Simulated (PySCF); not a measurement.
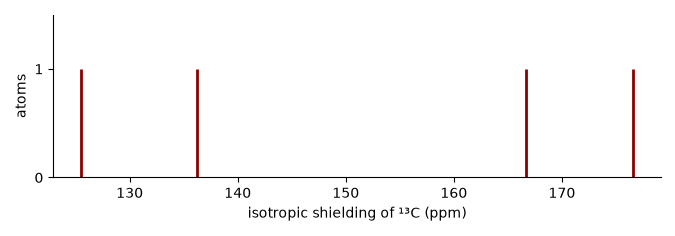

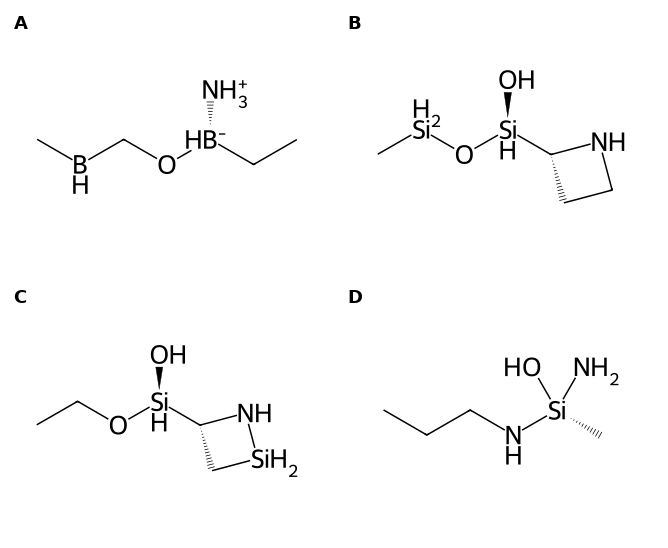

The sticks are computed shieldings of one of the molecules, for one fixed geometry (GFN2-xTB) with near-equal lines merged to their mean. Low shielding means a high chemical shift. Method: GIAO PBE0/pcSseg-1 NMR shielding, non-relativistic, gas phase (PySCF 2.14.0).

Which molecule gives this pattern?

C, `CCO[Si@@H](O)[C@H]1C[SiH2]N1`. Its 4 C atoms give lines at 125.5, 136.2, 166.7, 176.6 ppm.

The geometry is semi-empirical. Around B, Si such bond lengths and angles can be off by a tenth of an ångström or more and by several degrees, and values that hang on the shape move with them.

Time and hardware: 4 timed runs behind this (PBE0/pcSseg-1 NMR shielding) took 71 s to 1.8 min of wall time each, on one thread of Intel Xeon at 2.5 GHz or Intel Xeon at 2.7 GHz. Shared hosts.
